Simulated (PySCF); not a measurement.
# Excited-state calculation of Si$_{3}$H$_{8}$SeO

Si$_{3}$H$_{8}$SeO, computed with TDDFT PBE0/def2-SVPD, vertical, gas phase, core orbitals frozen in the response (PySCF 2.14.0).

The geometry comes from this level: GFN2-xTB.

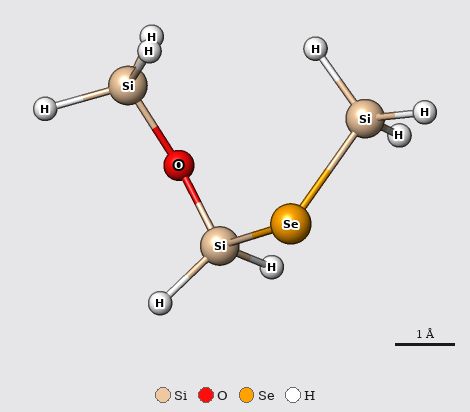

Fig. 1: The structure (ball-and-stick view, seen at a tilt). Bond lengths as drawn: H–Si 1.45 to 1.46 Å, O–Si 1.61 to 1.63 Å and Se–Si 2.28 Å.

**The input**
```
{"job": {"kind": "uv", "xc": "PBE0", "basis": "def2-SVPD", "nstates": 6, "ntriplets": 2}, "charge": 0, "multiplicity": 1}
Si    -2.087691     0.741422    -0.252680
O     -1.176180    -0.606755    -0.269349
Si    -0.199823    -1.697935     0.402022
Se     1.490240    -0.647875     1.514259
Si     2.254783     0.770285    -0.101898
H     -2.166306     1.090606    -1.667187
H     -3.368661     0.368756     0.339811
H     -1.406293     1.761324     0.542579
H      0.329109    -2.443640    -0.729968
H     -0.914603    -2.458667     1.411610
H      3.523656     1.254104     0.423985
H      1.293272     1.852373    -0.290195
H      2.424109     0.016487    -1.340716
```

The first line tells a small driver script what to run in PySCF; the rest is the geometry in Å.

Machine: 1 CPU thread, shared host.

Launched with:
```bash
OMP_NUM_THREADS=1 python <driver script> task.json out
```

**The program's output**
```
coarse grid: 51528 points
cycle   1  E = -3348.7201070154  dE = -6.120e-01  |g| = 7.202e-01  |ddm| = 4.489e+00
cycle   2  E = -3348.5256573261  dE =  1.944e-01  |g| = 1.221e+00  |ddm| = 1.973e+00
cycle   3  E = -3348.8177661982  dE = -2.921e-01  |g| = 8.942e-02  |ddm| = 1.247e+00
cycle   4  E = -3348.8194796987  dE = -1.714e-03  |g| = 4.511e-02  |ddm| = 2.630e-01
cycle   5  E = -3348.8201523569  dE = -6.727e-04  |g| = 1.063e-02  |ddm| = 1.048e-01
cycle   6  E = -3348.8201636170  dE = -1.126e-05  |g| = 6.705e-04  |ddm| = 1.425e-02
cycle   7  E = -3348.8201637348  dE = -1.178e-07  |g| = 2.690e-04  |ddm| = 2.183e-03
final grid: 103040 points
cycle   8  E = -3348.8200677160  dE = -9.747e-08  |g| = 3.003e-04  |ddm| = 6.754e-03
cycle   9  E = -3348.8200677124  dE =  3.576e-09  |g| = 3.419e-04  |ddm| = 1.097e-03
cycle  10  E = -3348.8200677427  dE = -3.030e-08  |g| = 5.636e-05  |ddm| = 5.010e-04
cycle  11  E = -3348.8200677434  dE = -6.648e-10  |g| = 7.890e-06  |ddm| = 8.123e-05
```

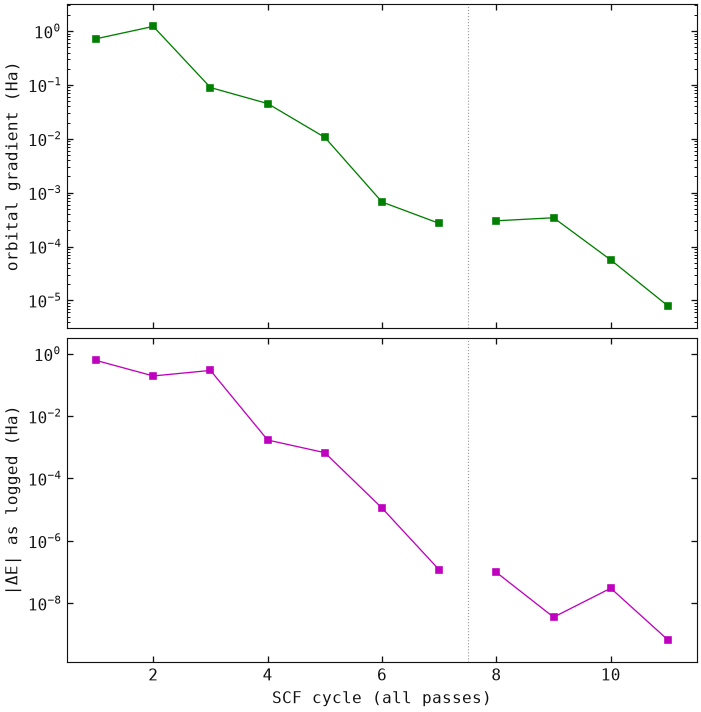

Fig. 2: Convergence of the self-consistent field: orbital gradient and size of the energy change against the SCF cycle. The dotted line marks the change from a coarse to the final integration grid. The first 7 cycles use a coarse grid, the final grid takes over at cycle 8, and the field converges after 11 cycles in all.

```
converged SCF energy = -3348.8200677434

Static polarisability (au): isotropic 109.892, principal 95.429 109.551 124.695

Singlet excitations
state   eV       nm        f      main configurations
  1   5.3575    231.4   0.01526   H->L 0.77, H->L+1 0.20
  2   5.6401    219.8   0.02680   H->L+1 0.72, H->L 0.19
  3   5.8227    212.9   0.00858   H->L+2 0.92
  4   6.5350    189.7   0.01754   H->L+4 0.70, H-1->L 0.09
  5   6.5844    188.3   0.01905   H-1->L 0.77, H->L+3 0.08
  6   6.6181    187.3   0.00447   H->L+3 0.67, H->L+5 0.13, H-1->L 0.09

Triplet excitations (Tamm-Dancoff, eV): 4.9939 5.3676
```

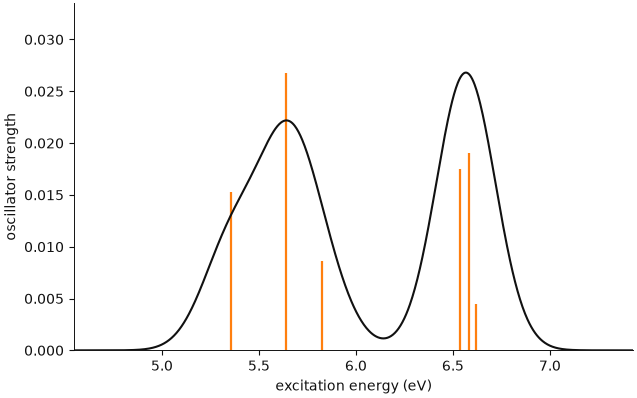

Fig. 3: Computed excitations as sticks (degenerate states added up, dark ones marked on the axis), with a Gaussian envelope of 0.35 eV full width at half maximum, scaled to the tallest. Of the 6 states the lowest lies at 5.36 eV (f = 0.015); the strongest line is at 5.64 eV, or 220 nm (f = 0.027).

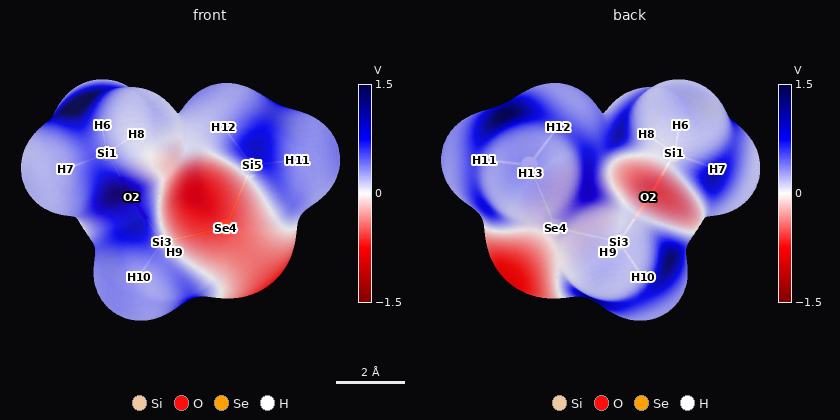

Fig. 4: The molecular electrostatic potential painted on the density surface at 0.002 e/bohr³, seen face on and from behind; red is negative and blue positive.

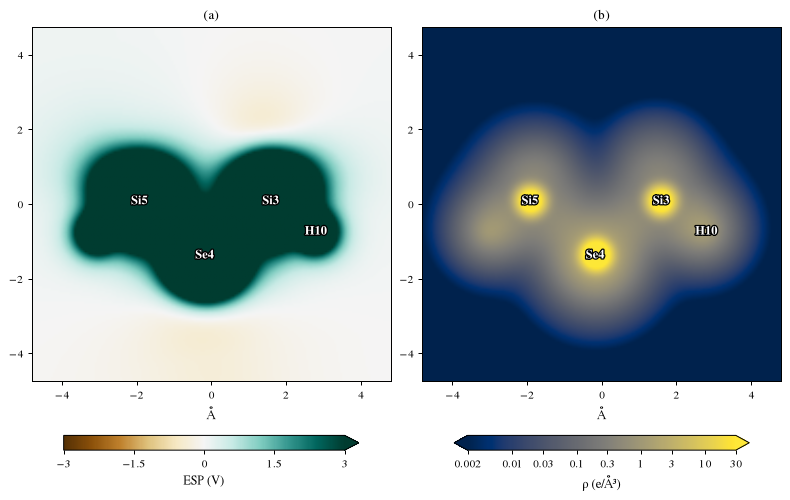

Fig. 5: (a) electrostatic potential; (b) total electron density on the plane of atoms Si3, Se4 and Si5. Atoms in the plane: Si, Se and H. Si–Se (2.28 Å): ρ is about 0.72 e/Å³ halfway, with its minimum of 0.58 e/Å³ about 0.8 Å from Si.

**Results in brief**

- outcome: converged
- total energy: −3348.820068 hartree
- HOMO: −6.99 eV
- LUMO: −0.39 eV
- dipole moment: 1.12 D
- mean polarisability: 109.89 a.u.
- lowest singlet excitation: 5.36 eV
- wall time: 36 s
- peak memory: 0.8 GiB

Spin–orbit coupling is left out, which matters for the heavy atoms.

Hardware used: one thread of Intel Xeon at 2.6 GHz. The machine was shared with other jobs.
